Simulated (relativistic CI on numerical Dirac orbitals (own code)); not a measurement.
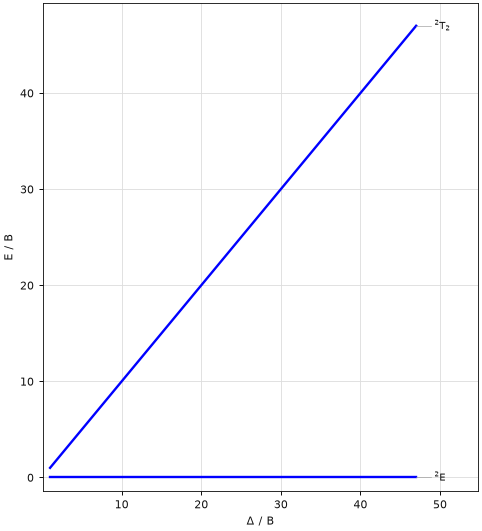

Energies of the terms of d⁹ in an octahedral field as Δ is swept, with B = 680 cm⁻¹, C = 2,530 cm⁻¹. Parametric ligand-field model of a d shell (Racah B and C, crystal field, no spin-orbit coupling), computed by exact diagonalisation. Parity subscripts are left off.

> Describe the ground state along the sweep.

The ground term is ²E over the whole range. At Δ/B = 23.0 the lowest spin-allowed transitions from ²E go to ²T₂ at 15,600 cm⁻¹ (639 nm).
